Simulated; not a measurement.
# Two runs on CH4NSi

System: CH4NSi, charge −1, SMILES [CH2-][SiH]=N.
Method of run 1: RKS PBE-D4/def2-TZVPPD.

The geometry comes from this level: PBE0-D4/def2-TZVPD. Text and figures count atoms from 1; the logs count them from 0 in places.

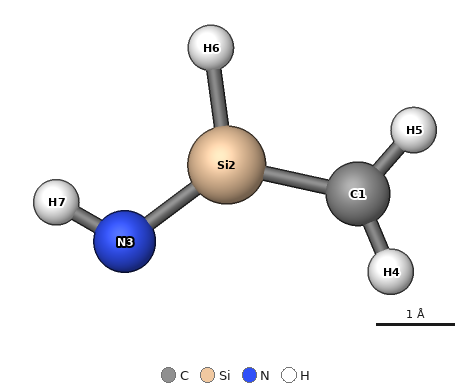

**Figure 1.** The structure (ball-and-stick view, seen on its broad side; atoms are numbered from 1 in the order of the input). Bond lengths as drawn: C–H 1.09 Å, C–Si 1.73 Å, H–N 1.01 Å, H–Si 1.52 Å and N–Si 1.64 Å.

**The input, run 1**
```yaml
crystal:
  periodic: [false, false, false]
  atoms:
    - {symbol: C, position_ang: [-1.086628, 0.368494, -0.706612]}
    - {symbol: Si, position_ang: [0.305856, 0.008834, 0.255531]}
    - {symbol: N, position_ang: [1.233652, -1.340631, 0.337430]}
    - {symbol: H, position_ang: [-1.545781, -0.306041, -1.423222]}
    - {symbol: H, position_ang: [-1.557944, 1.342441, -0.603032]}
    - {symbol: H, position_ang: [0.654047, 1.193406, 1.138220]}
    - {symbol: H, position_ang: [1.996808, -1.266503, 1.001696]}
basis:
  gaussian: {orbitals: "def2-TZVPPD.json"}
total_charge: -1
hamiltonian: {xc: pbe, dispersion: d4}
```

Launched with:
```bash
dft run in.yaml --threads 2 --pin off --events-out ev --progress --plain --max-ram 4352MiB
```

Hardware: 2 threads of Intel Xeon, 11 GiB of memory available, shared host.

**Output (run 1)**
```
Functional definition: PBE
  parameter kappa = 0.804
  parameter beta = 0.06672455060314922
  exchange = pbe_x(kappa = kappa, mu = beta*pi^2/3)
  correlation = pbe_c(beta = beta)
894 factors; their error is unknown
mean field evaluation 1: about -10452.5137 eV, gradient 6.9e1 eV
mean field evaluation 2: about -10374.3223 eV, gradient 1.5e2 eV
mean field evaluation 4: about -10461.3822 eV, gradient 2.8e1 eV
mean field evaluation 8: about -10463.4840 eV, gradient 2.1e-1 eV
mean field evaluation 16: about -10463.4664 eV, gradient 4.7e-4 eV
mean field -10463.46640110 eV, -384.5252978482 hartree, gradient 3.1e-5 eV, S^2 0.000000; 0 other end points of the search recorded, 0 dependent functions left out
reference -10463.46644650 eV, -384.5252995166 hartree; 16, 16 occupied and 174, 174 virtual orbitals, 894 factors
Total energy: -10463.61731152 eV, -384.5308437037 hartree
```

For run 2 the input was changed thus:
```diff
-    - {symbol: C, position_ang: [-1.086628, 0.368494, -0.706612]}
-    - {symbol: Si, position_ang: [0.305856, 0.008834, 0.255531]}
-    - {symbol: N, position_ang: [1.233652, -1.340631, 0.337430]}
-    - {symbol: H, position_ang: [-1.545781, -0.306041, -1.423222]}
-    - {symbol: H, position_ang: [-1.557944, 1.342441, -0.603032]}
-    - {symbol: H, position_ang: [0.654047, 1.193406, 1.138220]}
-    - {symbol: H, position_ang: [1.996808, -1.266503, 1.001696]}
+    - {symbol: C, position_ang: [-1.178297, 0.311783, -0.408614]}
+    - {symbol: Si, position_ang: [0.421510, 0.196758, 0.692608]}
+    - {symbol: N, position_ang: [1.152623, -1.176017, 0.111132]}
+    - {symbol: H, position_ang: [-1.207094, -0.519429, -1.123534]}
+    - {symbol: H, position_ang: [-1.204450, 1.263926, -0.955700]}
+    - {symbol: H, position_ang: [-2.080629, 0.284683, 0.217268]}
+    - {symbol: H, position_ang: [2.021395, -1.355907, 0.613585]}
```

Predict how the results change.

With the same method and basis, run 2 lies 8.8 kcal/mol lower.

**Output (run 2)**
```
Functional definition: PBE
  parameter kappa = 0.804
  parameter beta = 0.06672455060314922
  exchange = pbe_x(kappa = kappa, mu = beta*pi^2/3)
  correlation = pbe_c(beta = beta)
894 factors; their error is unknown
mean field evaluation 1: about -10454.9271 eV, gradient 6.3e1 eV
mean field evaluation 2: about -10365.1190 eV, gradient 1.6e2 eV
mean field evaluation 4: about -10463.4312 eV, gradient 1.3e1 eV
mean field evaluation 8: about -10463.8736 eV, gradient 1.4e-1 eV
mean field evaluation 16: about -10463.8531 eV, gradient 2.7e-4 eV
mean field -10463.85310561 eV, -384.5395089768 hartree, gradient 6.3e-5 eV, S^2 0.000000; 0 other end points of the search recorded, 0 dependent functions left out
reference -10463.85315173 eV, -384.5395106717 hartree; 16, 16 occupied and 174, 174 virtual orbitals, 894 factors
Total energy: -10463.99802292 eV, -384.5448345897 hartree
```

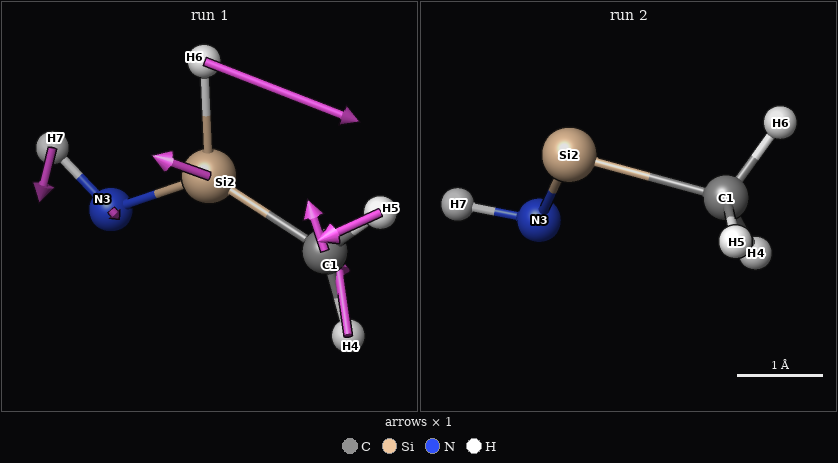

**Figure 2.** The two input geometries at one scale (ball-and-stick view, seen at a tilt). The pink arrows on the first give the shifts of the atoms after the best rigid fit, at true length. The atom that moves furthest after the best rigid fit is H6 (2.00 Å). Largest moves by element: H 2.00 Å, Si 0.81 Å, C 0.67 Å, N 0.17 Å. Among the contacts that change: C1–H6 2.667 → 1.098 Å, Si2–H6 1.518 → 2.548 Å, C1–Si2 1.730 → 1.946 Å, Si2–N3 1.640 → 1.660 Å.

**The two runs side by side**

| quantity | run 1 | run 2 |
| --- | --- | --- |
| outcome | converged | converged |
| total energy (hartree) | −384.530844 | −384.544835 |
| basis functions | 190 | 190 |
| wall time (shared host) | 1.6 s | 1.4 s |
